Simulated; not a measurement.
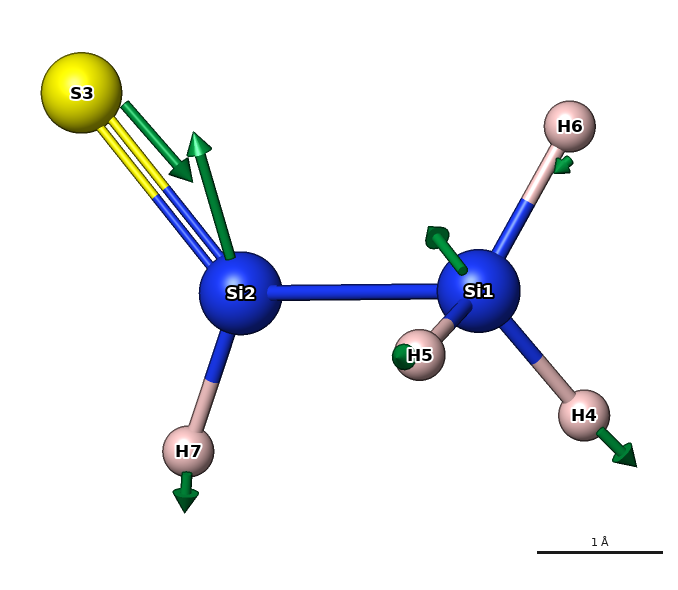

Arrows show the forces on the atoms, 0.3 Å of arrow for 1 eV/Å; forces under a tenth of the largest aren't drawn. Level of theory: PBE0-D4/def2-TZVPP.

Question: On which atom is the force largest, and how large is it?

Answer: On Si2: 3.70 eV/Å.

Question: Along which bond is the force strongest?

Answer: Si2–S3, now 2.079 Å: the forces pull its atoms together, so a first step downhill shortens it.

List the force components in the frame of the picture (x right, y up, z towards the viewer), in eV/Å.

| atom | Fx | Fy | Fz |
| --- | --- | --- | --- |
| Si1 | −0.94 | 1.21 | −1.71 |
| Si2 | −1.00 | 3.42 | 1.00 |
| S3 | 1.85 | −2.12 | 0.35 |
| H4 | 1.00 | −0.98 | −0.51 |
| H5 | −0.40 | −0.05 | 1.08 |
| H6 | −0.44 | −0.39 | 0.21 |
| H7 | −0.07 | −1.09 | −0.43 |

Timing: the PBE0-D4/def2-TZVPP run behind this (7 atoms in its input) needed 2.3 s of wall time on 4 threads (processor not recorded). The program was a development build.
